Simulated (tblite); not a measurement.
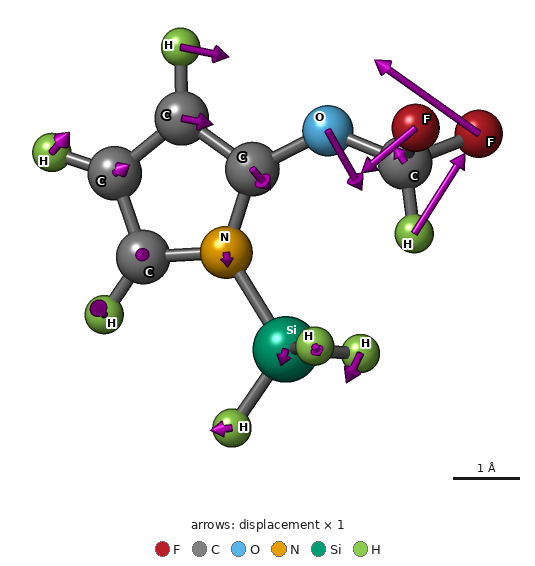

This is a relaxation of C5H7F2NOSi. The starting structure is drawn; purple arrows show the displacements, at their true length. The two geometries are superimposed by the best rigid fit.

A ball-and-stick model, seen at a tilt.

Level of theory: GFN2-xTB geometry optimisation, gas phase in tblite. 

Q: Describe the change and its energy.

A: The largest move after the best rigid fit is that of an F atom, 2.06 Å. By element the largest moves are F 2.06 Å, H 1.47 Å, O 1.20 Å, C 0.53 Å, Si 0.28 Å, N 0.24 Å. Among the contacts that change: C–F 1.423 → 1.359 Å, C–C 1.411 → 1.361 Å, C–C 1.372 → 1.417 Å, C–F 1.396 → 1.354 Å. Bond angles that change, for instance: C–O–C 133.6° → 116.0°, O–C–N 133.3° → 117.6°, O–C–C 121.0° → 131.4°. Groups turn about C–O by about 175°, C–O by about 115°. After 181 geometry steps the energy has fallen by 22.3 kcal/mol.

The GFN2-xTB geometry optimisation behind this (17 atoms in its input) needed 2.5 s (wall time) on one thread of Arm Neoverse N1, with a peak memory of 0.18 GiB. The host was shared, so the time is rough.
